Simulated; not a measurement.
**Geometry relaxation, with input and output: CHF3O3S**

System: CHF3O3S.
Method: PBE/def2-SVP, RKS.

The geometry comes from this level: PBE0-D4/def2-TZVP. Figures and captions count atoms from 1; the log counts them from 0 in places.

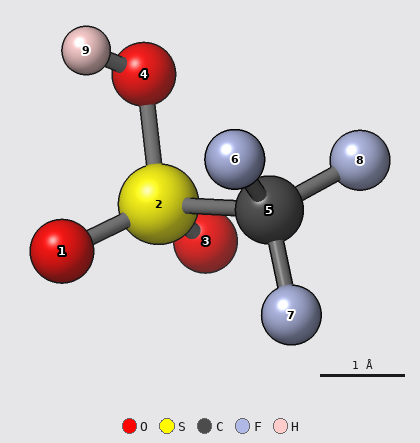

The input geometry (ball-and-stick view, seen at a tilt; atoms are numbered from 1 in the order of the input). Bond lengths as drawn: C–F 1.32 to 1.33 Å, C–S 1.85 Å, H–O 0.97 Å and O–S 1.41 to 1.58 Å.

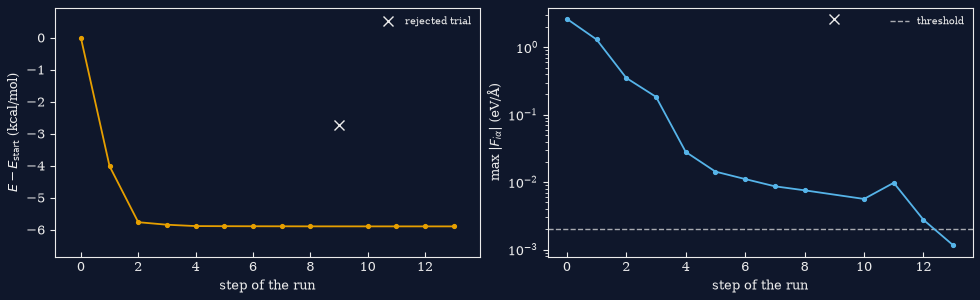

Progress of the relaxation, step by step (the first geometry is step 0 here and step 1 in the log).

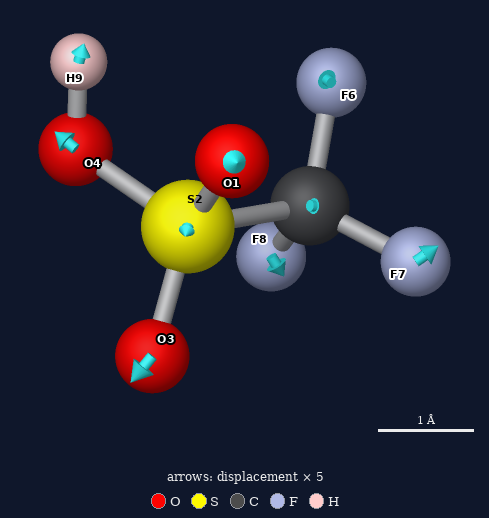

The starting structure with the displacements as teal arrows, magnified 5 times (ball-and-stick view, seen at a tilt). The two geometries are laid on each other by the best rigid fit. Over 13 geometry steps the energy falls by 5.90 kcal/mol. The largest force component goes from 2.6 to 0.0012 eV/Å. The line search rejected the trial step at point 9 (counted from 0) and went back. O3 moves most after the best rigid fit: 0.073 Å. Largest moves by element: O 0.073 Å, F 0.059 Å, H 0.043 Å, S 0.029 Å, C 0.028 Å. Distances before and after: S2–O4 1.577 → 1.650 Å, S2–C5 1.848 → 1.896 Å, O1–S2 1.422 → 1.468 Å, S2–O3 1.414 → 1.459 Å. Among the angles that change: S2–O4–H9 109.3° → 106.6°. (Atoms are counted from 1 in the order of the input.)

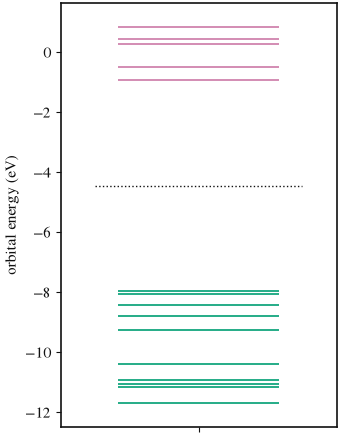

Orbital energies near the frontier; the dotted line parts filled from empty levels, and levels within 0.02 eV of each other stand side by side. Highest filled −7.98 eV, lowest empty −0.94 eV, 7.04 eV apart.

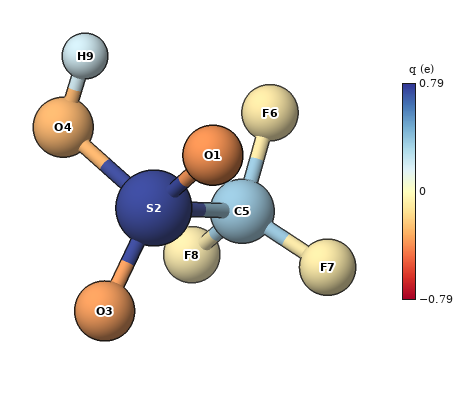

Mulliken charges, as the colour of each atom (ball-and-stick view, seen at a tilt; atoms are numbered from 1 in the order of the input). By element: O −0.38 to −0.30, S +0.75, C +0.39, F −0.12 to −0.10 and H +0.21 e.

The input and output of the run follow.

## The input
```yaml
crystal:
  periodic: [false, false, false]
  atoms:
    - {symbol: O, position_ang: [1.462890, -0.581870, 0.985740]}
    - {symbol: S, position_ang: [0.298500, -0.778940, 0.194370]}
    - {symbol: O, position_ang: [0.144480, -1.837650, -0.729970]}
    - {symbol: O, position_ang: [-0.972740, -0.777950, 1.128120]}
    - {symbol: C, position_ang: [0.003130, 0.796730, -0.725230]}
    - {symbol: F, position_ang: [-0.076560, 1.801740, 0.138180]}
    - {symbol: F, position_ang: [1.014380, 1.004120, -1.547510]}
    - {symbol: F, position_ang: [-1.120920, 0.723830, -1.412290]}
    - {symbol: H, position_ang: [-0.753170, -0.350000, 1.968590]}
basis:
  gaussian: {orbitals: def2-SVP}
hamiltonian: {xc: {name: PBE}}
relax: {f_tol: 0.002}
output: {orbitals: {seedname: orbitals}}
```

Run as:
```bash
dft run run.yaml --threads 1 --pin off --max-ram 3480MiB --events-out events.jsonl --progress --plain --runs-dir runs
```

## Log
```
The last accepted step is kept in runs//last_step.txt (removed where the run ends without a failure and the disk answers)
Functional definition: PBE
  name "PBE"
  parameter kappa = 0.804
  parameter beta = 0.06672455060314922
  exchange = pbe_x(kappa = kappa, mu = beta*pi^2/3)
  correlation = pbe_c(beta = beta)
1294 factors; their error is unknown
mean field evaluation 1: about -26129.2501 eV, gradient 9.3e1 eV
mean field evaluation 2: about -26062.7278 eV, gradient 2.1e2 eV
mean field evaluation 4: about -26142.8995 eV, gradient 1.8e1 eV
mean field evaluation 8: about -26143.4272 eV, gradient 2.0e-1 eV
mean field evaluation 16: about -26143.3512 eV, gradient 1.6e-3 eV
mean field -26143.35116663 eV, -960.7504347736 hartree, gradient 1.3e-5 eV, S^2 0.000000; 0 other end points of the search recorded, 0 dependent functions left out
the calculation of the forces begins
reference -26143.35118348 eV, -960.7504353928 hartree; 37, 37 occupied and 84, 84 virtual orbitals, 1294 factors
relax step   1: F+E_penalty+E_count = -26143.35116663 eV  Δ(F+E_penalty+E_count) = +0.000e0 eV  max|allowed force component| = 2.650e0 eV/Å  Δτ_max = 0.0000 Å  (31 SCF iters, accepted)
these checks for a lower state are left out or cut short: starts, cluster_reference, orbital_swaps, neighbouring_geometries, increment
1294 factors; their error is unknown
mean field -26143.52520904 eV, -960.7568307143 hartree, gradient 4.9e-6 eV, S^2 0.000000; 0 other end points of the search recorded, 0 dependent functions left out
[... from here on the field's lines of each further geometry are left out, up to the last ...]
relax step   2: F+E_penalty+E_count = -26143.52520904 eV  Δ(F+E_penalty+E_count) = -1.740e-1 eV  max|allowed force component| = 1.308e0 eV/Å  Δτ_max = 0.0275 Å  (31 SCF iters, accepted)
relax step   3: F+E_penalty+E_count = -26143.60114763 eV  Δ(F+E_penalty+E_count) = -7.594e-2 eV  max|allowed force component| = 3.515e-1 eV/Å  Δτ_max = 0.0303 Å  (31 SCF iters, accepted)
relax step   4: F+E_penalty+E_count = -26143.60456840 eV  Δ(F+E_penalty+E_count) = -3.421e-3 eV  max|allowed force component| = 1.843e-1 eV/Å  Δτ_max = 0.0153 Å  (31 SCF iters, accepted)
relax step   5: F+E_penalty+E_count = -26143.60640553 eV  Δ(F+E_penalty+E_count) = -1.837e-3 eV  max|allowed force component| = 2.807e-2 eV/Å  Δτ_max = 0.0067 Å  (31 SCF iters, accepted)
relax step   6: F+E_penalty+E_count = -26143.60655853 eV  Δ(F+E_penalty+E_count) = -1.530e-4 eV  max|allowed force component| = 1.432e-2 eV/Å  Δτ_max = 0.0048 Å  (33 SCF iters, accepted)
relax step   7: F+E_penalty+E_count = -26143.60665433 eV  Δ(F+E_penalty+E_count) = -9.579e-5 eV  max|allowed force component| = 1.111e-2 eV/Å  Δτ_max = 0.0063 Å  (32 SCF iters, accepted)
relax step   8: F+E_penalty+E_count = -26143.60670957 eV  Δ(F+E_penalty+E_count) = -5.524e-5 eV  max|allowed force component| = 8.671e-3 eV/Å  Δτ_max = 0.0055 Å  (32 SCF iters, accepted)
relax step   9: F+E_penalty+E_count = -26143.60677986 eV  Δ(F+E_penalty+E_count) = -7.029e-5 eV  max|allowed force component| = 7.562e-3 eV/Å  Δτ_max = 0.0109 Å  (30 SCF iters, accepted)
relax step  10: F+E_penalty+E_count = -26143.46955084 eV  Δ(F+E_penalty+E_count) = +1.372e-1 eV  max|allowed force component| = 2.632e0 eV/Å  Δτ_max = 0.0536 Å  (32 SCF iters, rejected (line search))
relax step  11: F+E_penalty+E_count = -26143.60681151 eV  Δ(F+E_penalty+E_count) = -3.165e-5 eV  max|allowed force component| = 5.629e-3 eV/Å  Δτ_max = 0.0076 Å  (30 SCF iters, accepted)
relax step  12: F+E_penalty+E_count = -26143.60681471 eV  Δ(F+E_penalty+E_count) = -3.199e-6 eV  max|allowed force component| = 9.778e-3 eV/Å  Δτ_max = 0.0040 Å  (33 SCF iters, accepted)
relax step  13: F+E_penalty+E_count = -26143.60682563 eV  Δ(F+E_penalty+E_count) = -1.092e-5 eV  max|allowed force component| = 2.758e-3 eV/Å  Δτ_max = 0.0019 Å  (23 SCF iters, accepted)
the calculation of the forces begins
reference -26143.60684478 eV, -960.7598307726 hartree; 37, 37 occupied and 84, 84 virtual orbitals, 1294 factors
relax step  14: F+E_penalty+E_count = -26143.60682771 eV  Δ(F+E_penalty+E_count) = -2.083e-6 eV  max|allowed force component| = 1.157e-3 eV/Å  Δτ_max = 0.0018 Å  (24 SCF iters, accepted)
1294 factors; their error is unknown
mean field evaluation 128: about -26143.6068 eV, gradient 5.5e-4 eV
mean field -26143.60682771 eV, -960.7598301453 hartree, gradient 6.2e-6 eV, S^2 0.000000; 1 other end points of the search recorded, 0 dependent functions left out
the calculation of the forces begins
reference -26143.60684478 eV, -960.7598307726 hartree; 37, 37 occupied and 84, 84 virtual orbitals, 1294 factors
Total energy: -26143.60684478 eV, -960.7598307726 hartree
Atom 0 at     1.517915    -0.603467     1.000409 Å, force    -0.000759     0.000222    -0.000443 eV/Å
Atom 1 at     0.311736    -0.803882     0.187378 Å, force     0.001157     0.000537     0.000432 eV/Å
Atom 2 at     0.115012    -1.898662    -0.756853 Å, force    -0.000733    -0.000096    -0.000080 eV/Å
Atom 3 at    -1.011765    -0.779514     1.172603 Å, force    -0.000283    -0.000927     0.000564 eV/Å
Atom 4 at     0.000369     0.818005    -0.743451 Å, force     0.000604    -0.000794    -0.000248 eV/Å
Atom 5 at    -0.120681     1.812384     0.147680 Å, force    -0.000267    -0.000132    -0.000201 eV/Å
Atom 6 at     1.040577     1.056831    -1.542994 Å, force    -0.000001     0.000577    -0.000231 eV/Å
Atom 7 at    -1.115026     0.723373    -1.464921 Å, force     0.000405     0.000293     0.000425 eV/Å
Atom 8 at    -0.738146    -0.325058     2.000148 Å, force    -0.000123     0.000320    -0.000218 eV/Å
Dipole moment:    -0.208026     0.374287     0.309220 e Å
```

## Trajectory as extended XYZ (Å, eV, eV/Å), 14 frames, from step=1 to step=14
```
9
Properties=species:S:1:pos:R:3:forces:R:3 step=1 energy=-26143.35117
O     1.4629   -0.5819    0.9857    2.6498   0.4854   1.8457
S     0.2985   -0.7789    0.1944   -0.3240   1.3365  -0.6205
O     0.1445   -1.8377   -0.7300   -0.4413  -2.4533  -2.1413
O    -0.9727   -0.7780    1.1281   -1.8717  -0.3013   0.7147
C     0.0031    0.7967   -0.7252   -0.0212  -0.0762   0.0516
F    -0.0766    1.8017    0.1382   -0.0463   0.6551   0.5963
F     1.0144    1.0041   -1.5475    0.6774   0.1227  -0.5381
F    -1.1209    0.7238   -1.4123   -0.7474  -0.0685  -0.4656
H    -0.7532   -0.3500    1.9686    0.1246   0.2995   0.5572
9
Properties=species:S:1:pos:R:3:forces:R:3 step=2 energy=-26143.52521
O     1.4856   -0.5868    0.9977    1.3079   0.2702   0.9207
S     0.3038   -0.7864    0.1938    0.1453   0.5829  -0.4126
O     0.1441   -1.8618   -0.7430   -0.2672  -1.1898  -1.0493
O    -0.9853   -0.7838    1.1407   -1.1992  -0.1250   0.5931
C     0.0026    0.8046   -0.7320   -0.0525   0.1541  -0.0889
F    -0.0784    1.8154    0.1399   -0.0147   0.2083   0.2218
F     1.0211    1.0156   -1.5599    0.2396   0.0348  -0.1812
F    -1.1295    0.7309   -1.4246   -0.2499  -0.0418  -0.1523
H    -0.7640   -0.3477    1.9874    0.0907   0.1064   0.1487
9
Properties=species:S:1:pos:R:3:forces:R:3 step=3 energy=-26143.60115
O     1.5133   -0.5931    1.0084    0.0917   0.0601   0.0961
S     0.3131   -0.7961    0.1918    0.2835   0.0050  -0.0770
O     0.1429   -1.8883   -0.7568   -0.0934  -0.0999  -0.0899
O    -1.0063   -0.7878    1.1585   -0.3515  -0.0367   0.1589
C     0.0024    0.8156   -0.7413   -0.0529   0.1570  -0.0708
F    -0.0818    1.8237    0.1424    0.0076  -0.0686  -0.0447
F     1.0259    1.0316   -1.5709   -0.0480  -0.0105   0.0448
F    -1.1346    0.7361   -1.4355    0.0746  -0.0103   0.0424
H    -0.7748   -0.3417    2.0034    0.0885   0.0038  -0.0598
9
Properties=species:S:1:pos:R:3:forces:R:3 step=4 energy=-26143.60457
O     1.5149   -0.5972    1.0115    0.1493   0.0353   0.1149
S     0.3186   -0.8025    0.1911   -0.0194   0.1843  -0.0727
O     0.1408   -1.8951   -0.7550   -0.0455  -0.1357  -0.1134
O    -1.0107   -0.7878    1.1578   -0.1770  -0.0498   0.0619
C     0.0006    0.8210   -0.7424    0.0284  -0.1159   0.0585
F    -0.0850    1.8214    0.1463   -0.0072  -0.0001  -0.0277
F     1.0243    1.0374   -1.5685   -0.0060   0.0433  -0.0197
F    -1.1345    0.7344   -1.4342    0.0182   0.0228  -0.0006
H    -0.7690   -0.3317    1.9934    0.0593   0.0159  -0.0011
9
Properties=species:S:1:pos:R:3:forces:R:3 step=5 energy=-26143.60641
O     1.5162   -0.5960    1.0134   -0.0029   0.0070   0.0048
S     0.3181   -0.8021    0.1902   -0.0090   0.0048  -0.0031
O     0.1365   -1.8974   -0.7565   -0.0016   0.0044  -0.0025
O    -1.0161   -0.7891    1.1615   -0.0159  -0.0069  -0.0143
C     0.0024    0.8193   -0.7428    0.0071  -0.0227   0.0140
F    -0.0875    1.8184    0.1460   -0.0019   0.0144   0.0159
F     1.0248    1.0439   -1.5684    0.0115  -0.0017  -0.0020
F    -1.1309    0.7330   -1.4362   -0.0153  -0.0065  -0.0153
H    -0.7635   -0.3300    1.9927    0.0281   0.0073   0.0024
9
Properties=species:S:1:pos:R:3:forces:R:3 step=6 energy=-26143.60656
O     1.5154   -0.5956    1.0132   -0.0134   0.0011  -0.0048
S     0.3172   -0.8019    0.1897   -0.0059  -0.0143  -0.0006
O     0.1349   -1.8972   -0.7573    0.0041   0.0128   0.0064
O    -1.0167   -0.7882    1.1617    0.0030   0.0034   0.0005
C     0.0020    0.8186   -0.7421    0.0046  -0.0091   0.0028
F    -0.0900    1.8176    0.1471   -0.0038   0.0042   0.0025
F     1.0262    1.0438   -1.5657    0.0037   0.0024   0.0005
F    -1.1301    0.7316   -1.4381   -0.0029   0.0002  -0.0058
H    -0.7590   -0.3288    1.9916    0.0106  -0.0006  -0.0016
9
Properties=species:S:1:pos:R:3:forces:R:3 step=7 energy=-26143.60665
O     1.5138   -0.5958    1.0123   -0.0024  -0.0016  -0.0015
S     0.3154   -0.8022    0.1894   -0.0051  -0.0096  -0.0034
O     0.1322   -1.8969   -0.7578    0.0023   0.0024   0.0021
O    -1.0166   -0.7872    1.1636    0.0111   0.0105   0.0066
C     0.0017    0.8181   -0.7422   -0.0032   0.0085  -0.0049
F    -0.0946    1.8169    0.1472   -0.0028  -0.0046  -0.0036
F     1.0287    1.0450   -1.5621   -0.0017  -0.0004   0.0052
F    -1.1279    0.7306   -1.4427    0.0058  -0.0002   0.0012
H    -0.7528   -0.3287    1.9923   -0.0040  -0.0051  -0.0018
9
Properties=species:S:1:pos:R:3:forces:R:3 step=8 energy=-26143.60671
O     1.5134   -0.5969    1.0108    0.0018  -0.0025  -0.0035
S     0.3142   -0.8024    0.1889    0.0001  -0.0034   0.0011
O     0.1292   -1.8969   -0.7581   -0.0005  -0.0012   0.0017
O    -1.0159   -0.7852    1.1655    0.0059   0.0071   0.0057
C     0.0012    0.8180   -0.7425   -0.0037   0.0087  -0.0047
F    -0.0998    1.8162    0.1470   -0.0019  -0.0052  -0.0045
F     1.0313    1.0467   -1.5582   -0.0015   0.0016   0.0031
F    -1.1255    0.7294   -1.4475    0.0064  -0.0002   0.0021
H    -0.7482   -0.3289    1.9941   -0.0067  -0.0049  -0.0009
9
Properties=species:S:1:pos:R:3:forces:R:3 step=9 energy=-26143.60678
O     1.5140   -0.5995    1.0070    0.0076  -0.0019  -0.0015
S     0.3122   -0.8027    0.1882    0.0031   0.0063   0.0025
O     0.1226   -1.8971   -0.7578   -0.0039  -0.0065  -0.0007
O    -1.0145   -0.7815    1.1692    0.0015   0.0017   0.0004
C     0.0009    0.8182   -0.7435   -0.0038   0.0045  -0.0015
F    -0.1098    1.8148    0.1465   -0.0003  -0.0029  -0.0043
F     1.0361    1.0511   -1.5514   -0.0036   0.0003   0.0039
F    -1.1204    0.7266   -1.4567    0.0056   0.0007   0.0017
H    -0.7413   -0.3299    1.9985   -0.0061  -0.0022  -0.0006
9
Properties=species:S:1:pos:R:3:forces:R:3 step=10 energy=-26143.46955 accepted=F
O     1.5637   -0.6127    0.9916   -0.4241   0.2092  -0.0872
S     0.3301   -0.7750    0.2012   -0.2585  -2.6323  -1.6902
O     0.0941   -1.9259   -0.7441    0.5320   2.0092   1.3662
O    -1.0067   -0.7754    1.1561   -0.1324  -0.0190   0.0113
C    -0.0177    0.8321   -0.7407    1.0492  -0.7062   0.0900
F    -0.1177    1.8084    0.1312   -0.2772   0.9599   0.8699
F     1.0229    1.0557   -1.5289    0.5858   0.1025  -0.4617
F    -1.0985    0.7303   -1.4587   -1.1512  -0.1535  -0.5445
H    -0.7702   -0.3376    1.9924    0.0764   0.2302   0.4463
9
Properties=species:S:1:pos:R:3:forces:R:3 step=11 energy=-26143.60681
O     1.5164   -0.6022    1.0031   -0.0024  -0.0007  -0.0043
S     0.3118   -0.8032    0.1877    0.0002   0.0055   0.0056
O     0.1175   -1.8980   -0.7570   -0.0015   0.0008   0.0007
O    -1.0131   -0.7788    1.1712    0.0003  -0.0041   0.0018
C     0.0003    0.8183   -0.7436    0.0027   0.0025  -0.0048
F    -0.1173    1.8143    0.1462   -0.0004  -0.0050   0.0007
F     1.0392    1.0544   -1.5457    0.0019   0.0018  -0.0015
F    -1.1167    0.7246   -1.4628    0.0008  -0.0015   0.0026
H    -0.7383   -0.3294    2.0011   -0.0016   0.0008  -0.0009
9
Properties=species:S:1:pos:R:3:forces:R:3 step=12 energy=-26143.60681
O     1.5177   -0.6030    1.0004   -0.0026   0.0012   0.0013
S     0.3113   -0.8032    0.1876    0.0055  -0.0098  -0.0060
O     0.1145   -1.8981   -0.7566   -0.0008   0.0040   0.0034
O    -1.0122   -0.7787    1.1730    0.0005  -0.0008  -0.0039
C     0.0007    0.8184   -0.7443    0.0010  -0.0082   0.0061
F    -0.1207    1.8124    0.1468   -0.0001   0.0094   0.0019
F     1.0411    1.0571   -1.5435   -0.0032  -0.0009   0.0017
F    -1.1145    0.7232   -1.4657   -0.0023   0.0021  -0.0048
H    -0.7377   -0.3280    2.0023    0.0020   0.0030   0.0004
9
Properties=species:S:1:pos:R:3:forces:R:3 step=13 energy=-26143.60683
O     1.5176   -0.6032    1.0008    0.0011   0.0010   0.0011
S     0.3116   -0.8036    0.1875    0.0003  -0.0028  -0.0022
O     0.1152   -1.8984   -0.7568   -0.0009   0.0017   0.0009
O    -1.0121   -0.7792    1.1725   -0.0002  -0.0012  -0.0008
C     0.0005    0.8182   -0.7437    0.0005  -0.0009  -0.0004
F    -0.1202    1.8128    0.1471   -0.0003   0.0014   0.0012
F     1.0405    1.0566   -1.5436    0.0000  -0.0005   0.0005
F    -1.1151    0.7235   -1.4649   -0.0007   0.0000  -0.0004
H    -0.7380   -0.3266    2.0010    0.0002   0.0013   0.0001
9
Properties=species:S:1:pos:R:3:forces:R:3 step=14 energy=-26143.60683
O     1.5179   -0.6035    1.0004   -0.0008   0.0002  -0.0004
S     0.3117   -0.8039    0.1874    0.0012   0.0005   0.0004
O     0.1150   -1.8987   -0.7569   -0.0007  -0.0001  -0.0001
O    -1.0118   -0.7795    1.1726   -0.0003  -0.0009   0.0006
C     0.0004    0.8180   -0.7435    0.0006  -0.0008  -0.0002
F    -0.1207    1.8124    0.1477   -0.0003  -0.0001  -0.0002
F     1.0406    1.0568   -1.5430    0.0000   0.0006  -0.0002
F    -1.1150    0.7234   -1.4649    0.0004   0.0003   0.0004
H    -0.7381   -0.3251    2.0001   -0.0001   0.0003  -0.0002
```

## Summary

```json
{"quantity": "outcome", "value": "converged"}
{"quantity": "total energy", "value": "−960.759831 hartree"}
{"quantity": "basis functions", "value": "121"}
{"quantity": "largest force", "value": "0.001 eV/Å"}
{"quantity": "SCF solution under orbital rotations", "value": "stable"}
{"quantity": "HOMO", "value": "−7.98 eV"}
{"quantity": "LUMO", "value": "−0.94 eV"}
{"quantity": "dipole moment", "value": "2.54 D"}
{"quantity": "hardware", "value": "1 thread of Arm Neoverse V1, 24 GiB of memory available, shared host"}
{"quantity": "wall time", "value": "76 s"}
{"quantity": "peak memory", "value": "0.16 GiB"}
```
